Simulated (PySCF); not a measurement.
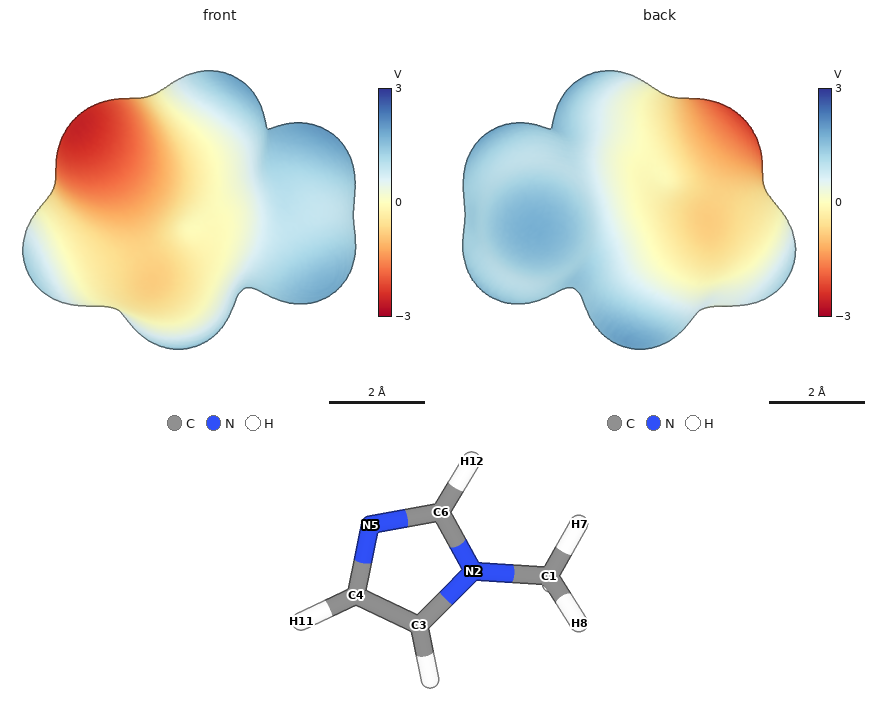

C4H6N2. The electrostatic potential painted on the density surface at 0.004 e/bohr³, seen from the front and from behind; red is negative and blue positive. The bare structure is drawn below in the same view.

Geometry: PBE0-D3(BJ)/ma-def2-SVP.

Computed with DFT single point, gas phase, functional PBE0 in PySCF 2.14.0, density-fitted response routines.

The calculation's input:

```
{"job": {"kind": "sp", "xc": "PBE0", "basis": "ma-def2-TZVP", "d3": "d3bj", "grid": 2}, "charge": 0, "multiplicity": 1}
C     -1.667409    -0.124830    -0.113820
N     -0.241119     0.054007    -0.019255
C      0.712179    -0.933969    -0.049437
C      1.919040    -0.286396     0.079992
N      1.725020     1.061298     0.187873
C      0.427044     1.232205     0.125589
H     -2.155767     0.857119    -0.075061
H     -1.940178    -0.611488    -1.062034
H     -2.043986    -0.734175     0.721522
H      0.452490    -1.984417    -0.157880
H      2.914758    -0.727440     0.099286
H     -0.096973     2.187361     0.179101
```

Run with:

```sh
OMP_NUM_THREADS=1 python redox_run.py task.json out
```

Which sites attract a positive test charge, and which a negative one?

Answer. A positive charge is drawn to the negative regions and a negative charge to the positive ones. The most negative region (about −2.5 V) lies over N5, the most positive (about +1.9 V) over H7 and H10. N5 is a likely acceptor of a hydrogen bond.

The PySCF run behind this (12 atoms in its input) took 18 s on one thread of Intel Xeon at 2.8 GHz, with a peak memory of 0.7 GiB. The host was shared with other jobs, which can slow a run.
